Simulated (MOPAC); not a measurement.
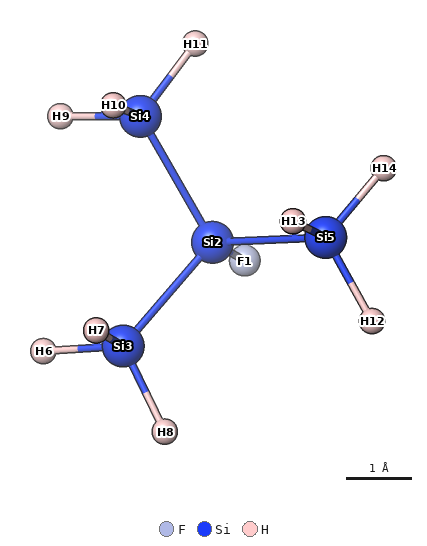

The structure as given in the input (ball-and-stick view, seen at a tilt; atoms are numbered from 1 in the order of the input). Bond lengths as drawn: F–Si 1.58 Å, H–Si 1.41 to 1.55 Å and Si–Si 2.25 to 2.29 Å.

## Energy and gradient calculation of Si4H9F

The run: energy and gradient calculation of Si4H9F, SMILES F[Si]([SiH3])([SiH3])[SiH3]. Method and program: PM3, closed shell (MOPAC 23.2.5).

The geometry: force field.

## The input (job.mop)
```
DISP BONDS GRADIENTS 1SCF PM3 AUX(PRECISION=6) T=10M THREADS=1
FH9Si4 gradient

F     -2.107600 +1    -0.989300 +1     0.261400 +1
Si    -0.697400 +1    -0.308700 +1     0.076500 +1
Si     0.241100 +1     0.175300 +1     2.067900 +1
Si    -0.667000 +1     1.648300 +1    -1.111400 +1
Si     0.731400 +1    -1.712600 +1    -1.035500 +1
H     -0.539300 +1     1.170000 +1     2.847400 +1
H      1.650300 +1     0.764100 +1     1.881200 +1
H      0.469900 +1    -1.035100 +1     2.901400 +1
H     -1.578400 +1     2.675800 +1    -0.387500 +1
H      0.632600 +1     2.195700 +1    -1.220300 +1
H     -1.291800 +1     1.419000 +1    -2.454300 +1
H      0.918900 +1    -2.975700 +1    -0.261000 +1
H      2.020300 +1    -1.050300 +1    -1.171500 +1
H      0.204000 +1    -2.005800 +1    -2.365500 +1
```

Machine: 1 thread of Arm Neoverse N1, 90 GiB of memory available, shared host.

Command:
```bash
mopac job.mop
```

## The program's output
```
MOPAC v23.2.5
PM3 CALCULATION RESULTS

 *  PM3        - The PM3 Hamiltonian to be used
 *  1SCF       - DO 1 SCF AND THEN STOP
 *  THREADS=1  - MULTI-THREADING NOT USED
 *  AUX        - OUTPUT AUXILIARY INFORMATION
 *  GRADIENTS  - ALL GRADIENTS TO BE PRINTED
 *  DISP       - PRINT DISPERSION AND HYDROGEN BOND ENERGIES
 *  BONDS      - FINAL BOND-ORDER MATRIX TO BE PRINTED
DISP BONDS GRADIENTS 1SCF PM3 AUX(PRECISION=6) T=10M THREADS=1
 FH9Si4 gradient

   ATOM   CHEMICAL          X               Y               Z
  NUMBER   SYMBOL      (ANGSTROMS)     (ANGSTROMS)     (ANGSTROMS)

     1       F         -2.10760000  *  -0.98930000  *   0.26140000  *
     2      Si         -0.69740000  *  -0.30870000  *   0.07650000  *
     3      Si          0.24110000  *   0.17530000  *   2.06790000  *
     4      Si         -0.66700000  *   1.64830000  *  -1.11140000  *
     5      Si          0.73140000  *  -1.71260000  *  -1.03550000  *
     6       H         -0.53930000  *   1.17000000  *   2.84740000  *
     7       H          1.65030000  *   0.76410000  *   1.88120000  *
     8       H          0.46990000  *  -1.03510000  *   2.90140000  *
     9       H         -1.57840000  *   2.67580000  *  -0.38750000  *
    10       H          0.63260000  *   2.19570000  *  -1.22030000  *
    11       H         -1.29180000  *   1.41900000  *  -2.45430000  *
    12       H          0.91890000  *  -2.97570000  *  -0.26100000  *
    13       H          2.02030000  *  -1.05030000  *  -1.17150000  *
    14       H          0.20400000  *  -2.00580000  *  -2.36550000  *

          CARTESIAN COORDINATES

    NO.       ATOM           X           Y           Z

     1         F         -2.1076     -0.9893      0.2614
     2        Si         -0.6974     -0.3087      0.0765
     3        Si          0.2411      0.1753      2.0679
     4        Si         -0.6670      1.6483     -1.1114
     5        Si          0.7314     -1.7126     -1.0355
     6         H         -0.5393      1.1700      2.8474
     7         H          1.6503      0.7641      1.8812
     8         H          0.4699     -1.0351      2.9014
     9         H         -1.5784      2.6758     -0.3875
    10         H          0.6326      2.1957     -1.2203
    11         H         -1.2918      1.4190     -2.4543
    12         H          0.9189     -2.9757     -0.2610
    13         H          2.0203     -1.0503     -1.1715
    14         H          0.2040     -2.0058     -2.3655

           Empirical Formula: H9 F Si4  =    14 atoms

      MOLECULAR POINT GROUP   :   C1

      RHF CALCULATION, NO. OF DOUBLY OCCUPIED LEVELS = 16

 -------------------------------------------------------------------------------
 DISP BONDS GRADIENTS 1SCF PM3 AUX(PRECISION=6) T=10M THREADS=1
 FH9Si4 gradient

     1SCF WAS SPECIFIED, SO BFGS WAS NOT USED
     SCF FIELD WAS ACHIEVED

                              PM3 CALCULATION

          FINAL HEAT OF FORMATION =        -54.17445 KCAL/MOL =    -226.66591 KJ/MOL

          TOTAL ENERGY            =     -20031.16296 KCAL/MOL = ELECTRONIC ENERGY + CORE-CORE REPULSION
          ENERGY OF ATOMS         =      19976.98851 KCAL/MOL
                              SUM =        -54.17445 KCAL/MOL
          DISPERSION ENERGY       =          0.00000 KCAL/MOL
                              SUM =        -54.17445 KCAL/MOL = FINAL HEAT OF FORMATION

          TOTAL ENERGY            =       -868.63344 EV
          ELECTRONIC ENERGY       =      -2629.41286 EV
          CORE-CORE REPULSION     =       1760.77942 EV
          COSMO AREA              =        185.38 SQUARE ANGSTROMS
          COSMO VOLUME            =        200.62 CUBIC ANGSTROMS

          GRADIENT NORM           =         78.11167          =       20.87622 PER ATOM
          IONIZATION POTENTIAL    =          9.139317 EV
          HOMO LUMO ENERGIES (EV) =         -9.139 -2.104
          NO. OF FILLED LEVELS    =         16
          MOLECULAR WEIGHT        =        140.4115         POINT GROUP:  C1

          MOLECULAR DIMENSIONS (Angstroms)

            Atom       Atom       Distance
            H    12    H     9     6.17996
            H     8    H    11     5.33018
            H    10    F     1     3.93589

          SCF CALCULATIONS        =          1

          WALL-CLOCK TIME         =      0.016 SECONDS
          COMPUTATION TIME        =      0.014 SECONDS

          LARGEST ATOMIC GRADIENTS

          Atom     Label                     Cartesian Gradients           Cartesian Coordinates       |Gradient|
                                           X          Y          Z        X          Y          Z

             3      Si                 -34.073    -13.057    -25.563    0.24110    0.17530    2.06790     44.553
             4      Si                  35.287    -25.313      2.611   -0.66700    1.64830   -1.11140     43.505
             1       F                  22.144      6.210     -0.629   -2.10760   -0.98930    0.26140     23.007
             5      Si                 -12.360     15.228      1.733    0.73140   -1.71260   -1.03550     19.689
            10       H                 -17.923     -6.156      2.487    0.63260    2.19570   -1.22030     19.113
             9       H                 -11.705     11.423      9.056   -1.57840    2.67580   -0.38750     18.695
             7       H                  13.969      4.119      0.327    1.65030    0.76410    1.88120     14.567
             2      Si                  10.162      7.799      2.305   -0.69740   -0.30870    0.07650     13.015
            13       H                  -9.313     -3.705      1.421    2.02030   -1.05030   -1.17150     10.123
            14       H                   2.479      3.487      7.373    0.20400   -2.00580   -2.36550      8.525

       FINAL  POINT  AND  DERIVATIVES

   PARAMETER     ATOM    TYPE            VALUE        GRADIENT
      1          1  F    CARTESIAN X    -2.107600     22.143644  KCAL/ANGSTROM
      2          1  F    CARTESIAN Y    -0.989300      6.209916  KCAL/ANGSTROM
      3          1  F    CARTESIAN Z     0.261400     -0.629125  KCAL/ANGSTROM
      4          2 Si    CARTESIAN X    -0.697400     10.161558  KCAL/ANGSTROM
      5          2 Si    CARTESIAN Y    -0.308700      7.799366  KCAL/ANGSTROM
      6          2 Si    CARTESIAN Z     0.076500      2.305149  KCAL/ANGSTROM
      7          3 Si    CARTESIAN X     0.241100    -34.073160  KCAL/ANGSTROM
      8          3 Si    CARTESIAN Y     0.175300    -13.057319  KCAL/ANGSTROM
      9          3 Si    CARTESIAN Z     2.067900    -25.563438  KCAL/ANGSTROM
     10          4 Si    CARTESIAN X    -0.667000     35.286717  KCAL/ANGSTROM
     11          4 Si    CARTESIAN Y     1.648300    -25.312563  KCAL/ANGSTROM
     12          4 Si    CARTESIAN Z    -1.111400      2.610662  KCAL/ANGSTROM
     13          5 Si    CARTESIAN X     0.731400    -12.360226  KCAL/ANGSTROM
     14          5 Si    CARTESIAN Y    -1.712600     15.227979  KCAL/ANGSTROM
     15          5 Si    CARTESIAN Z    -1.035500      1.733008  KCAL/ANGSTROM
     16          6  H    CARTESIAN X    -0.539300      1.498734  KCAL/ANGSTROM
     17          6  H    CARTESIAN Y     1.170000      0.393028  KCAL/ANGSTROM
     18          6  H    CARTESIAN Z     2.847400     -1.025421  KCAL/ANGSTROM
     19          7  H    CARTESIAN X     1.650300     13.969062  KCAL/ANGSTROM
     20          7  H    CARTESIAN Y     0.764100      4.119332  KCAL/ANGSTROM
     21          7  H    CARTESIAN Z     1.881200      0.327337  KCAL/ANGSTROM
     22          8  H    CARTESIAN X     0.469900      3.091079  KCAL/ANGSTROM
     23          8  H    CARTESIAN Y    -1.035100      0.969286  KCAL/ANGSTROM
     24          8  H    CARTESIAN Z     2.901400     -1.271905  KCAL/ANGSTROM
     25          9  H    CARTESIAN X    -1.578400    -11.705463  KCAL/ANGSTROM
     26          9  H    CARTESIAN Y     2.675800     11.423050  KCAL/ANGSTROM
     27          9  H    CARTESIAN Z    -0.387500      9.055832  KCAL/ANGSTROM
     28         10  H    CARTESIAN X     0.632600    -17.922990  KCAL/ANGSTROM
     29         10  H    CARTESIAN Y     2.195700     -6.156488  KCAL/ANGSTROM
     30         10  H    CARTESIAN Z    -1.220300      2.487025  KCAL/ANGSTROM
     31         11  H    CARTESIAN X    -1.291800     -3.287658  KCAL/ANGSTROM
     32         11  H    CARTESIAN Y     1.419000     -1.576043  KCAL/ANGSTROM
     33         11  H    CARTESIAN Z    -2.454300     -1.089863  KCAL/ANGSTROM
     34         12  H    CARTESIAN X     0.918900      0.032277  KCAL/ANGSTROM
     35         12  H    CARTESIAN Y    -2.975700      0.178275  KCAL/ANGSTROM
     36         12  H    CARTESIAN Z    -0.261000      2.265879  KCAL/ANGSTROM
     37         13  H    CARTESIAN X     2.020300     -9.312691  KCAL/ANGSTROM
     38         13  H    CARTESIAN Y    -1.050300     -3.705159  KCAL/ANGSTROM
     39         13  H    CARTESIAN Z    -1.171500      1.421440  KCAL/ANGSTROM
     40         14  H    CARTESIAN X     0.204000      2.479117  KCAL/ANGSTROM
     41         14  H    CARTESIAN Y    -2.005800      3.487340  KCAL/ANGSTROM
     42         14  H    CARTESIAN Z    -2.365500      7.373421  KCAL/ANGSTROM

   ATOM   CHEMICAL          X               Y               Z
  NUMBER   SYMBOL      (ANGSTROMS)     (ANGSTROMS)     (ANGSTROMS)

     1       F         -2.10760000  *  -0.98930000  *   0.26140000  *
     2      Si         -0.69740000  *  -0.30870000  *   0.07650000  *
     3      Si          0.24110000  *   0.17530000  *   2.06790000  *
     4      Si         -0.66700000  *   1.64830000  *  -1.11140000  *
     5      Si          0.73140000  *  -1.71260000  *  -1.03550000  *
     6       H         -0.53930000  *   1.17000000  *   2.84740000  *
     7       H          1.65030000  *   0.76410000  *   1.88120000  *
     8       H          0.46990000  *  -1.03510000  *   2.90140000  *
     9       H         -1.57840000  *   2.67580000  *  -0.38750000  *
    10       H          0.63260000  *   2.19570000  *  -1.22030000  *
    11       H         -1.29180000  *   1.41900000  *  -2.45430000  *
    12       H          0.91890000  *  -2.97570000  *  -0.26100000  *
    13       H          2.02030000  *  -1.05030000  *  -1.17150000  *
    14       H          0.20400000  *  -2.00580000  *  -2.36550000  *

                             CARTESIAN COORDINATES

   1    F       -2.107600000    -0.989300000     0.261400000
   2   Si       -0.697400000    -0.308700000     0.076500000
   3   Si        0.241100000     0.175300000     2.067900000
   4   Si       -0.667000000     1.648300000    -1.111400000
   5   Si        0.731400000    -1.712600000    -1.035500000
   6    H       -0.539300000     1.170000000     2.847400000
   7    H        1.650300000     0.764100000     1.881200000
   8    H        0.469900000    -1.035100000     2.901400000
   9    H       -1.578400000     2.675800000    -0.387500000
  10    H        0.632600000     2.195700000    -1.220300000
  11    H       -1.291800000     1.419000000    -2.454300000
  12    H        0.918900000    -2.975700000    -0.261000000
  13    H        2.020300000    -1.050300000    -1.171500000
  14    H        0.204000000    -2.005800000    -2.365500000

           Empirical Formula: H9 F Si4  =    14 atoms

      MOLECULAR POINT GROUP   :   C1

                  EIGENVALUES
 -21.89215 -17.55798 -17.35403 -17.31279 -16.42945 -15.78793 -15.74328 -13.19037
 -12.51699 -12.42164 -11.90839 -11.66221 -11.42361 -11.29645  -9.26505  -9.13932
  -2.10360  -1.24908  -1.21288   0.78137   1.12379   1.25988   1.36504   1.77712
   1.94098   2.00565   2.11684   2.15749   2.29113

              NET ATOMIC CHARGES AND DIPOLE CONTRIBUTIONS

  ATOM NO.   TYPE          CHARGE      No. of ELECS.   s-Pop       p-Pop
    1          F          -0.255560        7.2556     1.57398     5.68158
    2         Si           0.400688        3.5993     0.99193     2.60738
    3         Si           0.248254        3.7517     0.99101     2.76073
    4         Si           0.279803        3.7202     0.97859     2.74161
    5         Si           0.276685        3.7233     0.97337     2.74994
    6          H          -0.109133        1.1091     1.10913
    7          H          -0.093084        1.0931     1.09308
    8          H          -0.112268        1.1123     1.11227
    9          H          -0.099263        1.0993     1.09926
   10          H          -0.107853        1.1079     1.10785
   11          H          -0.106458        1.1065     1.10646
   12          H          -0.104871        1.1049     1.10487
   13          H          -0.105563        1.1056     1.10556
   14          H          -0.111376        1.1114     1.11138
 DIPOLE           X         Y         Z       TOTAL
 POINT-CHG.     0.388     0.337    -0.413     0.660
 HYBRID         0.214     0.039     0.118     0.248
 SUM            0.603     0.376    -0.295     0.769

          ATOMIC ORBITAL ELECTRON POPULATIONS

     Atom    s        px        py        pz
    1  F   1.57398   1.80457   1.92026   1.95675
    2 Si   0.99193   0.78609   0.90148   0.91981
    3 Si   0.99101   0.91298   0.89533   0.95243
    4 Si   0.97859   0.88693   0.94321   0.91146
    5 Si   0.97337   0.92501   0.91908   0.90585
    6  H   1.10913
    7  H   1.09308
    8  H   1.11227
    9  H   1.09926
   10  H   1.10785
   11  H   1.10646
   12  H   1.10487
   13  H   1.10556
   14  H   1.11138

          BONDING CONTRIBUTION OF EACH M.O.

  1.7220  1.2537  0.9581  0.9489  0.8145  1.3098  1.3448  1.9411  1.9301  1.9375
  1.9320  1.9270  1.9347  1.9658  1.8803  1.8985 -2.1404 -2.0371 -2.0367 -1.9342
 -1.9245 -1.9510 -1.9456 -1.9812 -1.9743 -1.9634 -1.9588 -1.9614 -1.8903

            (VALENCIES)   BOND ORDERS

     1  F     (1.050)     2 Si 0.952     4 Si 0.026     3 Si 0.025     5 Si 0.025

     2 Si     (3.879)     3 Si 0.971     4 Si 0.971     5 Si 0.970     1  F 0.952

     3 Si     (3.955)     7  H 0.980     2 Si 0.971     6  H 0.970     8  H 0.970     1  F 0.025    11  H 0.014
                         14  H 0.013

     4 Si     (3.959)    10  H 0.979     9  H 0.972     2 Si 0.971    11  H 0.971     1  F 0.026     8  H 0.014
                         12  H 0.013

     5 Si     (3.957)    13  H 0.979    12  H 0.973    14  H 0.971     2 Si 0.970     1  F 0.025     9  H 0.014
                          6  H 0.014

     6  H     (0.988)     3 Si 0.970     5 Si 0.014

     7  H     (0.991)     3 Si 0.980

     8  H     (0.987)     3 Si 0.970     4 Si 0.014

     9  H     (0.990)     4 Si 0.972     5 Si 0.014

    10  H     (0.988)     4 Si 0.979

    11  H     (0.989)     4 Si 0.971     3 Si 0.014

    12  H     (0.989)     5 Si 0.973     4 Si 0.013

    13  H     (0.989)     5 Si 0.979

    14  H     (0.988)     5 Si 0.971     3 Si 0.013

 *                    *
 * JOB ENDED NORMALLY *
 *                    *

 TOTAL JOB TIME:             0.02 SECONDS

 == MOPAC DONE ==
```

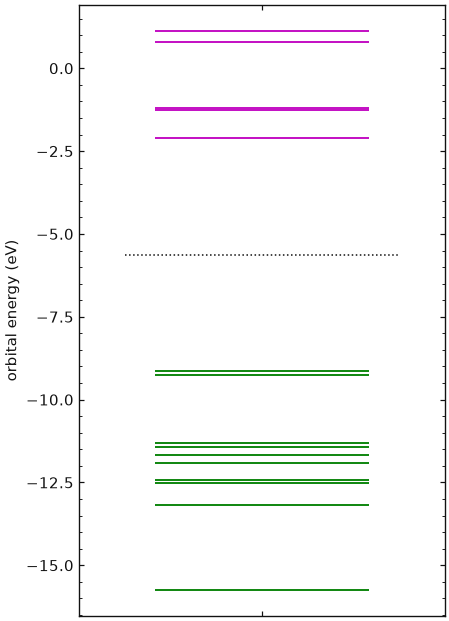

Orbital energies near the frontier; the dotted line parts filled from empty levels, and levels within 0.02 eV of each other stand side by side. Highest filled −9.14 eV, lowest empty −2.10 eV, 7.04 eV apart.

## Results in brief

| quantity | value |
| --- | --- |
| outcome | converged |
| total energy | −31.921690 hartree |
| dispersion energy | 0.000000 hartree |
| heat of formation | −54.17 kcal/mol |
| basis functions | 29 |
| largest force | 1.932 eV/Å |
| HOMO | −9.14 eV |
| LUMO | −2.10 eV |
| dipole moment | 0.77 D |
| peak memory | 0.12 GiB |

## Notes

MOPAC's energies along a path are heats of formation.
